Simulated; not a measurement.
## Single-point calculation of AlN

AlN (slab, 8 atoms in the cell), computed with DFT, LDA, PAW with the program's default frozen-core files, scalar-relativistic, no spin polarisation.

It belongs to a series of runs on one base structure; here: no images along the normal, PAW files.

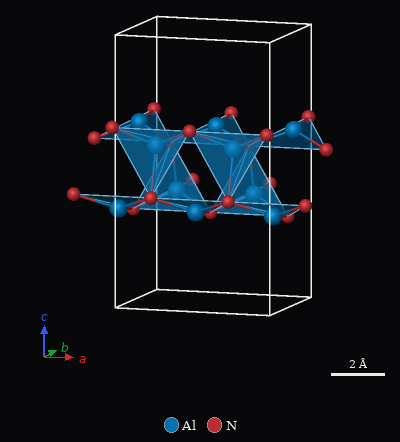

**Figure 1.** The input geometry (polyhedral view of the 2 × 1 repeat of the cell, with the vacuum cut short, seen slightly off an axis; polyhedra are completed across the faces of the cell).

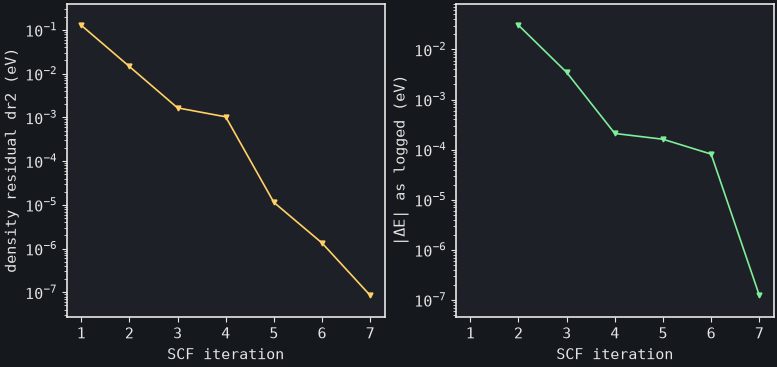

**Figure 2.** Convergence of the self-consistent field: density residual dr2 and size of the energy change against the SCF iteration. The residual falls at every step.

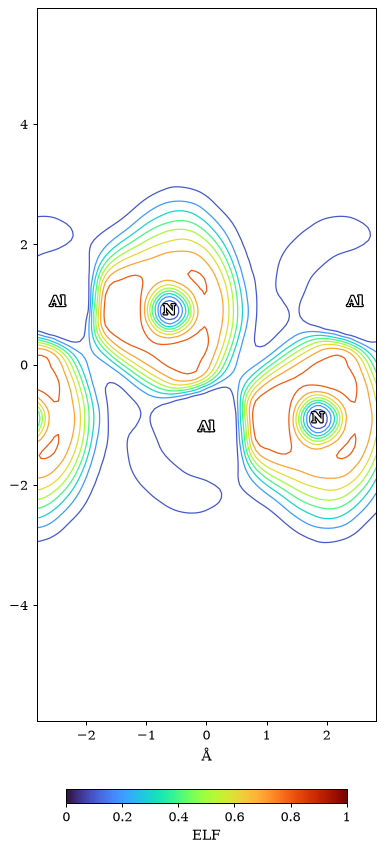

**Figure 3.** ELF on the (100) plane of the calculation cell, a cut from vacuum to vacuum. Atoms in the plane: Al and N. Al–N (2.03 Å): the ELF is about 0.80 at the midpoint. In a PAW calculation such maps are meaningful between the atoms, not at the nuclei.

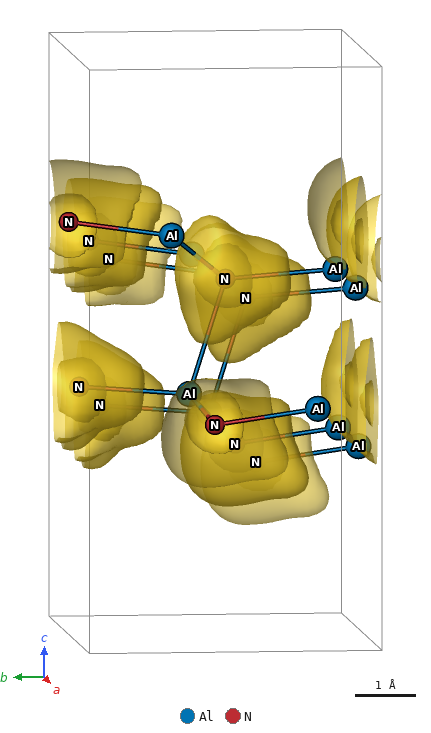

**Figure 4.** Isosurface of the electron localisation function at 0.75 (yellow), seen at an oblique angle. Only the valence region is drawn (cores and ρ < 0.01 e/Å³ removed). Sticks mark near contacts. Counts are for one cell; the picture repeats the cell along the surface. Profiles from the grid: Al–N (1.76 Å): the ELF is about 0.85 at the midpoint. Al–N (1.81 Å): the ELF is about 0.85 at the midpoint.

The input and output of the run follow.

## Input
```yaml
crystal:
  lattice:
    - [3.0886844108, 0.0, 0.0]
    - [0.0, 4.9432878602, 0.0]
    - [0.0, 0.0, 19.5665]
  atoms:
    - { symbol: Al, position: [0.0, 0.0805355673, 0.4245577464] }
    - { symbol: "N", position: [0.0, 0.4325109844, 0.4116336714] }
    - { symbol: Al, position: [0.5, 0.5555168516, 0.4467946938] }
    - { symbol: "N", position: [0.5, 0.9314371914, 0.4541316437] }
    - { symbol: Al, position: [0.5, 0.05551664, 0.5532053273] }
    - { symbol: "N", position: [0.5, 0.4314368852, 0.5458683222] }
    - { symbol: Al, position: [0.0, 0.5805351924, 0.5754422576] }
    - { symbol: "N", position: [0.0, 0.9325106876, 0.5883663377] }
  periodic: [true, true, false]
kpoints:
  mp_grid: { grid: [10, 6, 1] }
scf:
  occupations: { method: fermi_dirac, width: 0.02 }
hamiltonian:
  xc: lda
  pseudopotentials: { kind: paw }
output:
  forces: true
  stress: true
  eigenvalues: true
  write_density: true
  write_potential: true
  elf: true
  volumetric_format: npy
```

Run as:
```bash
dft run input.yaml --threads 3 --pin off --max-ram 8192MiB --backend cpu --events-out ev --progress --plain --runs-dir out
```

## Log
```
Warning: crystal.periodic: the lattice vector that does not repeat stood 0.000° off the slab's normal, 19.567 Å along it as the deck builds it. The run solves the slab on a vector along the normal, 30.716 Å long, with every atom where it was (on the deck's vector they left 16.11 Å outside them, and the widest stretch free of ions among them is 1.79 Å). A fractional position that the run reports is one of the run's cell, which starts as this one, and not of the deck's: it goes into a deck with that cell's vectors. The slab on that cell runs as it stands in a deck that lists each atom with its symbol and moment, types crystal.periodic and leaves out crystal.checkpoint, crystal.saddle_side, crystal.structure_sha256, crystal.space_group, crystal.setting, crystal.reduce_to_primitive, crystal.supercell, crystal.defects and each atom's wyckoff. Where those keys changed the vectors of the plane, lay the indices of each lattice_plane and lattice_line anew on these rows. Along the normal they count this vector already. An outside_sphere can name other atoms there (type this run's as sites). In the order of the run's atom list the slab is: crystal.lattice: [[3.0886844108, 0.0, 0.0], [0.0, 4.9432878602, 0.0], [0.0, 0.0, 30.7160794303179]]; position: [0.0, 0.08053556730000001, 0.27044822448063405]; position: [0.0, 0.4325109844, 0.26221543832505784]; position: [0.49999999999999994, 0.5555168516, 0.2846134187167396]; position: [0.49999999999999994, 0.9314371914000001, 0.28928714117354026]; position: [0.49999999999999994, 0.055516640000000006, 0.3523982304177622]; position: [0.49999999999999994, 0.4314368852, 0.3477244727979192]; position: [0.0, 0.5805351924, 0.36656341376096874]; position: [0.0, 0.9325106876000001, 0.37479620316530426];
Warning: the atoms were moved onto the symmetric positions of the space group found under crystal.symmetry.tolerance 1.0e-5 (fractional; no operation is sought that the atoms, as they stand in a round, miss by more than twice it, and no atom is moved by as much as it), and the run uses the moved positions. Before a round's move an operation carried an atom to 1.85e-6 Å from where it should land, the largest such distance. Atom 0 (counting from 0) moved farthest, by 9.27e-7 Å; the longest move in fractions of the cell, of whichever atom, is 0.01 of the tolerance, in 1 round. To run the atoms as typed, lower crystal.symmetry.tolerance until the operations that they miss are no longer found, or set crystal.symmetry.detect: false (a key that needs symmetry detection or time reversal refuses this as the deck is read). The cell that the run holds for the slab and the positions used, fractions of it, in the order of the run's atom list, to be typed as slab_cell_height_set says: crystal.lattice: [[3.0886844108, 0.0, 0.0], [0.0, 4.9432878602, 0.0], [0.0, 0.0, 30.7160794303179]]; position: [0.0, 0.08053537984999998, 0.2704482232145734]; position: [0.0, 0.4325108360000001, 0.26221543543461756]; position: [0.49999999999999994, 0.5555167458, 0.28461341200422946]; position: [0.49999999999999994, 0.9314370383, 0.2892871520425513]; position: [0.49999999999999994, 0.05551674579999998, 0.35239822370525203]; position: [0.49999999999999994, 0.4314370383000001, 0.3477244836669302]; position: [0.0, 0.5805353798499999, 0.3665634124949081]; position: [0.0, 0.9325108360000001, 0.374796200274864];
crystal.periodic: the lattice vector that does not repeat stood 0.000° off the slab's normal, 19.567 Å along it as the deck builds it. The run solves the slab on a vector along the normal, 30.716 Å long, with every atom where it was (on the deck's vector they left 16.11 Å outside them, and the widest stretch free of ions among them is 1.79 Å). A fractional position that the run reports is one of the run's cell, which starts as this one, and not of the deck's: it goes into a deck with that cell's vectors. The slab on that cell runs as it stands in a deck that lists each atom with its symbol and moment, types crystal.periodic and leaves out crystal.checkpoint, crystal.saddle_side, crystal.structure_sha256, crystal.space_group, crystal.setting, crystal.reduce_to_primitive, crystal.supercell, crystal.defects and each atom's wyckoff. Where those keys changed the vectors of the plane, lay the indices of each lattice_plane and lattice_line anew on these rows. Along the normal they count this vector already. An outside_sphere can name other atoms there (type this run's as sites). In the order of the run's atom list the slab is: crystal.lattice: [[3.0886844108, 0.0, 0.0], [0.0, 4.9432878602, 0.0], [0.0, 0.0, 30.7160794303179]]; position: [0.0, 0.08053556730000001, 0.27044822448063405]; position: [0.0, 0.4325109844, 0.26221543832505784]; position: [0.49999999999999994, 0.5555168516, 0.2846134187167396]; position: [0.49999999999999994, 0.9314371914000001, 0.28928714117354026]; position: [0.49999999999999994, 0.055516640000000006, 0.3523982304177622]; position: [0.49999999999999994, 0.4314368852, 0.3477244727979192]; position: [0.0, 0.5805351924, 0.36656341376096874]; position: [0.0, 0.9325106876000001, 0.37479620316530426];
Engine: dft, aarch64-unknown-linux-gnu
Pseudopotentials: kind: paw
Pseudopotential: Al, paw, valence charge 3, recommended cutoff 420 eV (normal), Al.paw
Pseudopotential: N, paw, valence charge 5, recommended cutoff 420 eV (normal), N.paw
Functional definition: SPW92
  exchange = slater_x
  correlation = pw_c
Crystal: 8 atoms, lattice volume = 468.981 Å³
Basis set: ecut = 420 eV, 9145 PW (Γ)
Bands: 24, of which v1, the nominal top of the filled ones, is band 16 counted from 1 (15 counted from 0)
Symmetry: 4 space group operations
Space group: Pmc21 (ITA 26), of the structure as read, at distance tolerance 7.8e-5 Å
k-points: 24 of 60 (time reversal used)
Non-local potential: Al, projectors of the file, l = 0: 2, l = 1: 2, l = 2: 1
Non-local potential: N, projectors of the file, l = 0: 2, l = 1: 2, l = 2: 1
PAW form: soft (Blöchl's): semilocal exchange-correlation on the pseudo side does not see the compensation charge
PAW frozen core: Al, regenerated for the run's functional, and the local potential with it (the file was generated under x = pbe(κ = 0.804, μ = 0.2195149727645171), c = pbe(β = 0.06672455060314922))
PAW frozen core: N, regenerated for the run's functional, and the local potential with it (the file was generated under x = pbe(κ = 0.804, μ = 0.2195149727645171), c = pbe(β = 0.06672455060314922))
PAW one-centre angular grid: Al, 110 points (default); XC on 64 Gauss nodes
PAW one-centre angular grid: N, 110 points (default); XC on 64 Gauss nodes
Initial density: superposition of atomic densities (neutral atoms: chi_scale 0, normalization atom), corrected by the library's trained network
Initial wavefunctions: pseudopotential atomic-orbital guess
Functional: x = slater, c = lda
SCF iter   1: F=—  HF=-3555.014563 eV  |F-HF|=—  |Δ(HF+E_count)|=         —  Δρ=4.39e-3  dr2=1.28e-1  ethr=1.77e-3  ⟨swp⟩=14.7  Hψ=5472  notcnv=0  defer=4
preconditioner: auto → Resta (q_TF=auto, 1.744 Å⁻¹)  ε∞=1.8  [insulator: Δε(μ)=2.438 eV  Ē_g=11.130 eV  σ=0.020 eV  W_gap=1.00  n_scr=38 (ndim 8)  ℏωp=9.7 eV  f_vac=0.760  D(μ)=0.00/eV (n_scr^D=0)  ε∞_Penn≈1.8  vacuum switching on, ρ_ref=9.0e-3 e/Å³]
SCF iter   2: F=—  HF=-3554.984121 eV  |F-HF|=—  |Δ(HF+E_count)|=   3.04e-2  Δρ=2.26e-3  dr2=1.46e-2  ethr=4.01e-4  ⟨swp⟩=4.0  Hψ=1584  notcnv=0  defer=60
SCF iter   3: F=—  HF=-3554.980639 eV  |F-HF|=—  |Δ(HF+E_count)|=   3.48e-3  Δρ=7.50e-4  dr2=1.65e-3  ethr=4.55e-5  ⟨swp⟩=3.0  Hψ=1185  notcnv=0  defer=60
SCF iter   4: F=—  HF=-3554.980850 eV  |F-HF|=—  |Δ(HF+E_count)|=   2.10e-4  Δρ=4.27e-4  dr2=1.03e-3  ethr=5.17e-6  ⟨swp⟩=4.2  Hψ=1436  notcnv=0  defer=60
SCF iter   5: F=—  HF=-3554.980688 eV  |F-HF|=—  |Δ(HF+E_count)|=   1.61e-4  Δρ=4.78e-5  dr2=1.14e-5  ethr=3.21e-6  ⟨swp⟩=3.5  Hψ=1098  notcnv=0  defer=60
SCF iter   6: F=—  HF=-3554.980769 eV  |F-HF|=—  |Δ(HF+E_count)|=   8.13e-5  Δρ=1.90e-5  dr2=1.34e-6  ethr=3.56e-8  ⟨swp⟩=3.5  Hψ=1412  notcnv=0  defer=60
SCF iter   7: F=-3554.980770 eV  HF=-3554.980770 eV  |F-HF|=1.30e-8  |Δ(HF+E_count)|=   1.23e-7  Δρ=4.30e-6  dr2=8.50e-8  ethr=3.13e-10  ⟨swp⟩=26.4  Hψ=7390  notcnv=0
SCF 1 converged in 7 iterations: F = -3554.980770 eV  dr2 = 8.50e-8
  greatest PAW one-centre occupation: 0.789 electrons in one spin orbital (limit 2), on the N atom at site 7 (counted from 0), in its partial waves of l = 0
WARN: The output density's exchange-correlation potential varies sharply where the density is thin. Do not read a vacuum level from v_tot or v_xc, or from such a field of the output density. On a cell that repeats whose density bears no net charge and no dipole along the vacuum's axis use v_es (v_loc + v_h of the components); under efield.dipole_correction with no amplitude use v_es + v_field, which holds any external_charges[].barrier, or the levels of the report's work_function block, which leave it out; under a non-zero efield.amplitude the vacuum is tilted and has no level; on a cell that repeats and bears such a dipole with no correction it is tilted too, and efield.dipole_correction with no amplitude gives each side of its ramp a level where efield: is served; in a cell that repeats whose density bears a net charge (total_charge, or a fill off its count) it is curved and has none; of a slab under crystal.periodic whose density bears no net charge use v_es, which has a level on each side, short of where the two are joined; of another it falls or rises all the way out and has none; of a slab beside external_charges read slab_vacuum_level instead, which it has where they leave it neutral. The grid or the basis barely resolves most such structure, and the values can differ between equally converged runs; as a rule a tighter scf.convergence.dr2_threshold does not remove it. Where the density itself ripples (under the LDA too) a higher basis.ecutwfc lessens it. The files hold the spikes' plane waves up to the density's cutoff. Files: v_tot_of_output_density and the like, and their columns of v_z.tsv (output.write_potential); v_xc_of_output_density and the like, and their columns of v_comp_z.tsv (output.write_potential_components). Measured: with its Gaussian average of σ = 0.25 Å subtracted twice, the exchange-correlation potential is over 0.1 eV at 51 of the grid points where the equally averaged density (valence and model cores) is under 1e-3 e/Å³, and 0.158 eV at the most among them, at an averaged density of 1.4e-5 e/Å³. The input density's (outcome.potential() and, of a run that writes arrays, v_tot and v_xc) is over 0.1 eV, so measured, at 44 points of its own thin density, 0.157 eV at the most. See output.write_potential in the manual, Limitations
SCF converged after 7 iterations
Free energy (F): -3554.980770 eV
Harris-Foulkes:  -3554.980770 eV  (|F-HF|=1.30e-8)
Internal energy: -3554.980770 eV  (E = F + TS)
E sigma→0 (E₀):  -3554.980770 eV
Fermi energy:    -4.609253 eV
--- Per-component energies (eV) ---
  E_band       = -355.810716
  E_kinetic    = 635.506652
  E_local      = -37602.441937  (includes V_loc(G=0)·N_el)
  E_nonlocal   = 233.477392
  E_hartree    = 18452.509744
  E_xc         = -400.557519
  E_vxc        = -427.775341  (∫ρ·V_xc dr)
  E_paw        = -2249.011196  (= ΣΔE_a)
  E_vpaw       = -99.620543  (= ΣTr[D̂ρ^β])
  E_aug_tail   = 0.000354  (compensation charges beyond the density's cutoff)
  E_ewald      = 17374.992698
  E_core_change = 0.543042  (= ΣΔE_core)
  E_smearing   = -0.000000  (= −TS)
  E_closure    = -0.000000  (closes the sum)
  Σ components = -3554.980770   (vs F -3554.980770, Δ=0.00e0)
--- Forces (eV/Å), atoms counted from 1 ---
  atom   1  Al     0.00000000    -0.00022005     0.00086355
  atom   2  N      0.00000000    -0.00040519    -0.00082523
  atom   3  Al     0.00000000    -0.00019918     0.00162082
  atom   4  N      0.00000000     0.00077854    -0.00373417
  atom   5  Al     0.00000000    -0.00019918    -0.00162082
  atom   6  N      0.00000000     0.00077854     0.00373417
  atom   7  Al     0.00000000    -0.00022005    -0.00086355
  atom   8  N      0.00000000    -0.00040519     0.00082523
  max |Σ_I F_I| component: 9.18e-5 eV/Å
--- 2D stress c σ (N/m, compression-positive) ---
        6.534066       0.000000       0.000000
        0.000000       3.975629       0.000000
        0.000000       0.000000       0.000000
  P = ½ c Tr σ = 5.2548 N/m
--- Band table (eV; the first three rows and the last of 24) ---
  k-point 0: bands = ["-21.0135", "-19.7664", "-18.5814", "-18.0040", "-11.9162", "-10.6697", "-10.1758", "-8.8952", "-8.4158", "-7.7395", "-7.3680", "-6.7137", "-6.6870", "-6.5567", "-6.4054", "-6.0238", "-3.3161", "-2.0699", "-0.1620 (-0.1663°)", "-0.1407 (-0.1597°)", "-0.0614 (-0.0893°?)", "0.4164", "0.6180", "0.9262"]
  k-point 1: bands = ["-20.9122", "-19.7471", "-18.7207", "-18.1140", "-11.5952", "-10.8955", "-9.6240", "-9.2370", "-8.3553", "-7.7446", "-7.2283", "-7.0796", "-6.7560", "-6.6293", "-6.4609", "-6.0287", "-2.9998", "-2.0568", "-0.4021 (-0.4021°)", "-0.0368 (-0.0456°)", "0.0672 (0.0420°)", "0.3984", "0.7536", "1.0286"]
  k-point 2: bands = ["-20.6240", "-19.8370", "-18.8802", "-18.3938", "-10.9288", "-10.8434", "-9.7707", "-8.7096", "-8.1902", "-8.1506", "-7.8046", "-7.1853", "-6.8058", "-6.5993", "-6.5803", "-6.1386", "-2.5143", "-2.1175", "-0.3603 (-0.3602°)", "-0.0047 (-0.0047°)", "0.3729 (0.3677°)", "0.6072 (0.5772°?)", "1.0532", "1.0806"]
  k-point 23: bands = ["-19.2075", "-19.2075", "-18.0378", "-18.0378", "-11.7364", "-11.7364", "-11.3306", "-11.3306", "-8.1690", "-8.1690", "-7.5329", "-7.5329", "-7.4038", "-7.4038", "-6.1239", "-6.1239", "-1.6403", "-1.6403", "0.1126", "0.1126", "0.4858", "0.4858", "2.2973", "2.2973"]
  ° read free of the cell's end (the report's vacuum.weakly_bound_levels)
  °? not known for the slab's own: over its row's bound_up_to_ev there, or no deeper under its free states than its continued_xc_part_ev in size
```

## Key numbers

| quantity | value |
| --- | --- |
| outcome | converged |
| electrons treated | 32 |
| free energy | −3554.9808 eV |
| Fermi energy | −4.609 eV |
| gap on the k-point mesh | 2.61 eV |
| largest force (length of the vector) | 0.004 eV/Å |
| hardware | 3 threads of Arm Neoverse V2, 24 GiB of memory available, shared host |
| wall time | 12 s (CPU time 36 s) |
| peak memory | 0.67 GiB |

## Remarks

Warnings of the run: the structure was made exactly symmetric; the exchange-correlation potential is rough where the density is thin.
